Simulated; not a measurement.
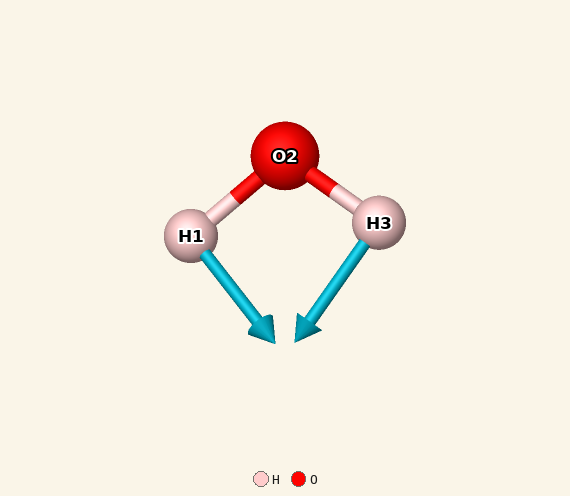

The arrows show one normal mode. Harmonic vibrations computed with RKS PBE0-D4/def2-TZVP at a stationary point of the same level.

### Describe the motion.

Mostly H–O–H bending.

### Estimate its harmonic wavenumber.

1623 cm⁻¹; it is mode 1 of 3 counted from the lowest.

The PBE0-D4/def2-TZVP vibrational analysis behind this (3 atoms in its input) took 6 s (wall time) on 4 threads of AMD EPYC. The host was shared, and the program was a development build.
